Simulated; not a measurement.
Geometry relaxation, with input and output: C3H9AlO (part 2 of 2)

C3H9AlO, SMILES CO[CH](C)[AlH2]; RKS PBE-D4/def2-SVP. The geometry: force-field start.

Geometry of the input (Å):
```
C  -1.4486  -0.6194  1.2975
O  -0.7967  -0.8219  0.0868
C  0.3214  0.0093  -0.0069
C  1.5523  -0.7649  -0.6662
Al -0.0698  1.6377  -1.1017
H  -0.8998  -0.8820  2.1652
H  -2.4058  -1.1682  1.2789
H  -1.7411  0.5148  1.3733
H  0.7343  0.3651  1.0439
H  2.3946  -0.1478  -0.7208
H  1.7120  -1.6711  -0.0320
H  1.1908  -1.1020  -1.6602
H  0.0463  3.1228  -0.4561
H  -0.6029  1.4984  -2.5728
```

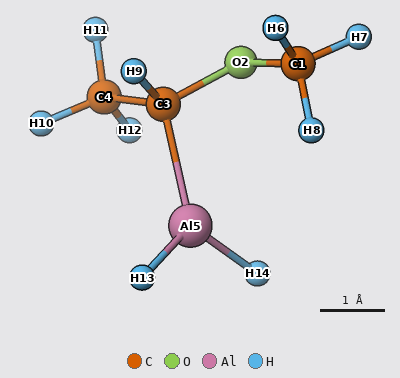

The geometry at step 16 of the log (ball-and-stick view, seen at a tilt; atoms are numbered from 1 in the order of the input).

### Trajectory as extended XYZ, continued
```
14
Properties=species:S:1:pos:R:3:forces:R:3 step=6 energy=-11884.07309
C    -1.5256   -0.4834    1.2255    0.0355   0.0254  -0.0159
O    -0.6683   -0.8589    0.1777    0.0335   0.0394   0.0796
C     0.5061   -0.0142    0.0699   -0.0709  -0.0420   0.0318
C     1.5567   -0.7991   -0.7105    0.0268   0.0167  -0.0255
Al   -0.1279    1.6238   -0.9198    0.0201  -0.0152   0.0025
H    -1.0212   -0.5191    2.2257   -0.0185   0.0167  -0.0682
H    -2.3793   -1.1890    1.2347   -0.0226   0.0108  -0.0036
H    -1.9404    0.5572    1.1045    0.0363  -0.0612   0.0061
H     0.8937    0.1961    1.0991    0.0136  -0.0080  -0.0329
H     2.5024   -0.2223   -0.7895   -0.0043  -0.0007   0.0058
H     1.7892   -1.7664   -0.2127   -0.0310   0.0254   0.0043
H     1.2127   -1.0319   -1.7405   -0.0014   0.0020   0.0181
H    -0.0795    3.1316   -0.3566   -0.0050  -0.0189   0.0097
H    -0.7316    1.3464   -2.3786   -0.0122   0.0096  -0.0117
14
Properties=species:S:1:pos:R:3:forces:R:3 step=8 energy=-11884.08022
C    -1.5253   -0.4314    1.1776    0.1433   0.0217  -0.0103
O    -0.6013   -0.9260    0.2388   -0.0738   0.1056   0.1725
C     0.5498   -0.0584    0.0907   -0.0566  -0.0159   0.0032
C     1.5878   -0.8148   -0.7321   -0.0522  -0.0065  -0.0068
Al   -0.1765    1.5797   -0.8376   -0.0259   0.0035   0.0090
H    -1.0899   -0.3456    2.2112   -0.0682  -0.0002  -0.1864
H    -2.3919   -1.1215    1.2080    0.0100   0.0246  -0.0042
H    -1.9178    0.5980    0.9076    0.0683  -0.1435   0.0143
H     0.9747    0.1533    1.1049   -0.0029   0.0071   0.0043
H     2.5297   -0.2331   -0.8112   -0.0011  -0.0048   0.0020
H     1.8247   -1.7916   -0.2570    0.0151   0.0085  -0.0094
H     1.2228   -1.0265   -1.7594    0.0156   0.0032   0.0119
H    -0.1632    3.0737   -0.2355    0.0275  -0.0158  -0.0096
H    -0.8365    1.3149   -2.2770    0.0007   0.0123   0.0095
14
Properties=species:S:1:pos:R:3:forces:R:3 step=10 energy=-11884.08604
C    -1.5176   -0.4436    1.1647   -0.1978  -0.1136  -0.0023
O    -0.5758   -0.9544    0.2738   -0.0656  -0.0957   0.0390
C     0.5396   -0.0622    0.1032    0.0892  -0.0730  -0.0091
C     1.5760   -0.8078   -0.7286    0.1546   0.0767  -0.0191
Al   -0.2056    1.5695   -0.8141    0.0854   0.0586  -0.0531
H    -1.1171   -0.3194    2.1979    0.0382   0.0313   0.0997
H    -2.3888   -1.1298    1.1945    0.0310   0.0243   0.0095
H    -1.9055    0.5709    0.8527   -0.0055   0.0691  -0.0527
H     0.9813    0.1717    1.1070   -0.0151  -0.0118  -0.0004
H     2.5111   -0.2149   -0.8146   -0.0060  -0.0125  -0.0172
H     1.8371   -1.7806   -0.2570   -0.0261   0.0288   0.0076
H     1.2099   -1.0251   -1.7526   -0.0214  -0.0058  -0.0257
H    -0.0710    3.0676   -0.2537    0.0009   0.0454   0.0300
H    -0.8866    1.3287   -2.2444   -0.0618  -0.0218  -0.0061
14
Properties=species:S:1:pos:R:3:forces:R:3 step=11 energy=-11884.09262
C    -1.5256   -0.4445    1.1520   -0.1762   0.0749   0.0239
O    -0.5645   -0.9808    0.2994    0.0995   0.0058  -0.0612
C     0.5415   -0.0773    0.1101    0.0847  -0.0327  -0.0009
C     1.5840   -0.8041   -0.7314    0.0794  -0.0202   0.0130
Al   -0.1772    1.5685   -0.8119   -0.1894   0.0098   0.0343
H    -1.1453   -0.2753    2.1889    0.0117   0.0085   0.0455
H    -2.3966   -1.1290    1.1913    0.0201  -0.0027   0.0058
H    -1.9074    0.5602    0.7905    0.0045  -0.0333  -0.0072
H     0.9906    0.1667    1.1089   -0.0243  -0.0174  -0.0099
H     2.5118   -0.2010   -0.8237   -0.0107   0.0014  -0.0008
H     1.8586   -1.7733   -0.2607    0.0027   0.0050  -0.0147
H     1.2123   -1.0262   -1.7528   -0.0127  -0.0120  -0.0195
H    -0.0274    3.0657   -0.2399    0.0658  -0.0029  -0.0328
H    -0.9678    1.3212   -2.1916    0.0447   0.0158   0.0243
14
Properties=species:S:1:pos:R:3:forces:R:3 step=13 energy=-11884.10277 accepted=F
C    -1.5404   -0.4454    1.1022   -0.1071   0.0953   0.0893
O    -0.5168   -1.0364    0.3668   -0.1207   0.0605   0.0178
C     0.5539   -0.1049    0.1417    0.1342   0.0244   0.0226
C     1.5955   -0.7938   -0.7332    0.1196  -0.0264   0.0140
Al   -0.2198    1.5473   -0.7321   -0.0172   0.0928  -0.0228
H    -1.2267   -0.1361    2.1343   -0.0114  -0.0385  -0.0841
H    -2.3971   -1.1459    1.1811    0.0469   0.0005  -0.0246
H    -1.9364    0.5005    0.5978    0.0554  -0.1142   0.0531
H     1.0271    0.1530    1.1274   -0.0274  -0.0144  -0.0307
H     2.4967   -0.1553   -0.8534   -0.0289  -0.0055  -0.0016
H     1.9296   -1.7521   -0.2753   -0.0336   0.0409  -0.0165
H     1.2013   -1.0317   -1.7428   -0.0136  -0.0062  -0.0137
H     0.1827    3.0465   -0.2650   -0.0380  -0.1373  -0.0546
H    -1.1626    1.3252   -2.0206    0.0418   0.0280   0.0520
14
Properties=species:S:1:pos:R:3:forces:R:3 step=15 energy=-11884.10851
C    -1.5458   -0.4558    1.1177   -0.0134   0.0161  -0.0088
O    -0.5396   -1.0130    0.3300   -0.0062   0.0222   0.0017
C     0.5477   -0.0898    0.1311   -0.0308  -0.0002   0.0047
C     1.5998   -0.7878   -0.7251    0.0179   0.0034  -0.0019
Al   -0.2044    1.5600   -0.7643   -0.0190  -0.0016   0.0055
H    -1.2102   -0.2155    2.1576    0.0035  -0.0066   0.0019
H    -2.4012   -1.1584    1.1646    0.0013  -0.0087   0.0023
H    -1.9392    0.5159    0.6794    0.0176  -0.0167  -0.0002
H     0.9999    0.1593    1.1266    0.0054  -0.0005   0.0039
H     2.5043   -0.1541   -0.8343    0.0056   0.0017  -0.0011
H     1.9154   -1.7461   -0.2584   -0.0009  -0.0015  -0.0026
H     1.2171   -1.0266   -1.7395    0.0005  -0.0051  -0.0030
H     0.2153    3.0524   -0.3281   -0.0007  -0.0179  -0.0255
H    -1.1721    1.3302   -2.0283    0.0191   0.0155   0.0230
14
Properties=species:S:1:pos:R:3:forces:R:3 step=16 energy=-11884.10986
C    -1.5541   -0.4739    1.1185    0.0189   0.0074  -0.0331
O    -0.5472   -1.0112    0.3150   -0.0066   0.0451   0.0154
C     0.5390   -0.0839    0.1324   -0.0596  -0.0077   0.0214
C     1.6038   -0.7758   -0.7149   -0.0052   0.0154  -0.0082
Al   -0.1957    1.5681   -0.7720   -0.0312   0.0617  -0.0596
H    -1.2182   -0.2646    2.1653    0.0036  -0.0127  -0.0081
H    -2.4079   -1.1793    1.1430   -0.0056  -0.0019   0.0129
H    -1.9438    0.5093    0.7064    0.0160  -0.0234   0.0025
H     0.9800    0.1624    1.1333    0.0139   0.0000   0.0076
H     2.5053   -0.1368   -0.8169    0.0071  -0.0002   0.0005
H     1.9191   -1.7323   -0.2451    0.0036  -0.0044  -0.0012
H     1.2304   -1.0180   -1.7323    0.0064  -0.0040   0.0005
H     0.3228    3.0601   -0.4271   -0.0236  -0.0928  -0.0227
H    -1.2463    1.3468   -1.9767    0.0622   0.0176   0.0721
14
Properties=species:S:1:pos:R:3:forces:R:3 step=18 energy=-11884.11175
C    -1.5638   -0.5048    1.1250   -0.0589  -0.0059   0.0293
O    -0.5661   -1.0053    0.2886    0.0490   0.0191   0.0027
C     0.5126   -0.0690    0.1340    0.0107  -0.0183  -0.0393
C     1.6008   -0.7477   -0.6980    0.0361   0.0021   0.0093
Al   -0.1753    1.5749   -0.8166    0.0096   0.0898   0.0946
H    -1.2153   -0.3529    2.1783   -0.0028   0.0003  -0.0210
H    -2.4182   -1.2112    1.1250    0.0116   0.0197   0.0054
H    -1.9467    0.4971    0.7644   -0.0150  -0.0170   0.0123
H     0.9397    0.1761    1.1429   -0.0246   0.0007  -0.0321
H     2.5010   -0.1024   -0.7772   -0.0153  -0.0079   0.0012
H     1.9131   -1.7052   -0.2272    0.0017   0.0006  -0.0066
H     1.2530   -0.9901   -1.7246   -0.0020  -0.0026  -0.0016
H     0.4868    3.0306   -0.5726   -0.0402  -0.0938  -0.0576
H    -1.3346    1.3806   -1.9131    0.0401   0.0132   0.0033
14
Properties=species:S:1:pos:R:3:forces:R:3 step=20 energy=-11884.11430
C    -1.5715   -0.5204    1.1295   -0.0282   0.0085   0.0267
O    -0.5727   -1.0058    0.2841    0.0246   0.0061   0.0009
C     0.5027   -0.0662    0.1376    0.0047   0.0012  -0.0013
C     1.5987   -0.7355   -0.6935    0.0132   0.0022  -0.0024
Al   -0.1691    1.5836   -0.8123    0.0290   0.0414  -0.0160
H    -1.2176   -0.3733    2.1815   -0.0011  -0.0005  -0.0165
H    -2.4185   -1.2351    1.1314    0.0078   0.0052  -0.0057
H    -1.9661    0.4794    0.7785   -0.0065  -0.0133   0.0067
H     0.9255    0.1755    1.1483   -0.0097  -0.0045  -0.0093
H     2.4959   -0.0856   -0.7647   -0.0112  -0.0017   0.0005
H     1.9135   -1.6942   -0.2271   -0.0039   0.0029  -0.0009
H     1.2576   -0.9748   -1.7234   -0.0022   0.0022   0.0033
H     0.5556    3.0157   -0.6504   -0.0234  -0.0529  -0.0022
H    -1.3470    1.4075   -1.8907    0.0069   0.0033   0.0162
14
Properties=species:S:1:pos:R:3:forces:R:3 step=22 energy=-11884.11460
C    -1.5723   -0.5210    1.1299   -0.0169   0.0144   0.0122
O    -0.5723   -1.0052    0.2846    0.0146   0.0009  -0.0026
C     0.5026   -0.0655    0.1373   -0.0033   0.0031  -0.0044
C     1.5988   -0.7349   -0.6934    0.0051  -0.0023  -0.0002
Al   -0.1658    1.5836   -0.8151    0.0070   0.0131   0.0001
H    -1.2182   -0.3726    2.1813    0.0006  -0.0010  -0.0050
H    -2.4177   -1.2371    1.1321    0.0038  -0.0026  -0.0038
H    -1.9696    0.4774    0.7787   -0.0034  -0.0111   0.0039
H     0.9247    0.1766    1.1479   -0.0019  -0.0002  -0.0025
H     2.4955   -0.0847   -0.7646   -0.0028   0.0012   0.0003
H     1.9134   -1.6936   -0.2270   -0.0009   0.0003  -0.0004
H     1.2576   -0.9741   -1.7233   -0.0016   0.0004   0.0012
H     0.5585    3.0120   -0.6519   -0.0029  -0.0181  -0.0035
H    -1.3482    1.4098   -1.8875    0.0025   0.0019   0.0046
14
Properties=species:S:1:pos:R:3:forces:R:3 step=23 energy=-11884.11531
C    -1.5786   -0.5351    1.1337    0.0061   0.0185  -0.0034
O    -0.5773   -1.0030    0.2788   -0.0143  -0.0075   0.0025
C     0.4929   -0.0587    0.1384   -0.0049   0.0054  -0.0052
C     1.5969   -0.7225   -0.6879   -0.0050  -0.0032   0.0003
Al   -0.1556    1.5889   -0.8275    0.0061   0.0042  -0.0013
H    -1.2190   -0.3941    2.1840    0.0005  -0.0006   0.0025
H    -2.4156   -1.2607    1.1346    0.0005  -0.0101  -0.0060
H    -1.9877    0.4611    0.7940    0.0014  -0.0095   0.0014
H     0.9089    0.1839    1.1509    0.0089   0.0020   0.0050
H     2.4919   -0.0696   -0.7510    0.0037   0.0037  -0.0009
H     1.9103   -1.6823   -0.2232    0.0013  -0.0015   0.0036
H     1.2636   -0.9601   -1.7209   -0.0014   0.0013   0.0015
H     0.6313    2.9886   -0.7130   -0.0134  -0.0144  -0.0092
H    -1.3750    1.4342   -1.8618    0.0106   0.0118   0.0095
14
Properties=species:S:1:pos:R:3:forces:R:3 step=25 energy=-11884.11579
C    -1.5857   -0.5508    1.1362    0.0120   0.0024  -0.0124
O    -0.5816   -1.0015    0.2737   -0.0241  -0.0014   0.0040
C     0.4840   -0.0522    0.1411   -0.0003   0.0043   0.0018
C     1.5955   -0.7106   -0.6808   -0.0049   0.0008  -0.0004
Al   -0.1444    1.5954   -0.8361   -0.0033   0.0008  -0.0264
H    -1.2228   -0.4166    2.1862    0.0001   0.0002   0.0055
H    -2.4123   -1.2883    1.1336    0.0013  -0.0048  -0.0022
H    -2.0082    0.4416    0.8067    0.0057  -0.0023  -0.0012
H     0.8957    0.1899    1.1555    0.0067   0.0018   0.0081
H     2.4872   -0.0529   -0.7397    0.0042   0.0005  -0.0023
H     1.9108   -1.6693   -0.2152   -0.0002   0.0010   0.0029
H     1.2679   -0.9499   -1.7155    0.0002   0.0013   0.0017
H     0.7053    2.9610   -0.7910   -0.0067  -0.0083   0.0046
H    -1.4044    1.4751   -1.8257    0.0093   0.0037   0.0163
```

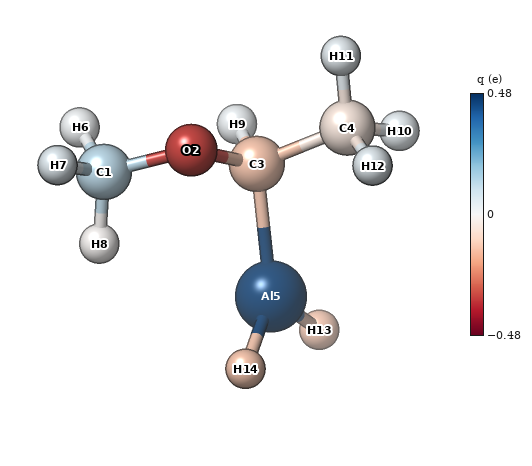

Mulliken charges, as the colour of each atom (ball-and-stick view, seen at a tilt; atoms are numbered from 1 in the order of the input). By element: C −0.14 to +0.13, O −0.32, Al +0.46 and H −0.15 to +0.05 e.

### Summary

```tsv
quantity	value
outcome	converged
total energy	−11884.1158 eV
mean-field energy	−11883.8507 eV
dispersion energy	−0.2651 eV
SCF solution under orbital rotations	stable
largest force (length of the vector) at the end	0.027 eV/Å
dipole moment	1.05 D
wall time	19 s (CPU time 63 s)
peak memory	0.18 GiB
```

Hardware used: 4 threads of Intel Xeon Platinum 8581C. The host was shared with other jobs. The program was a development build.
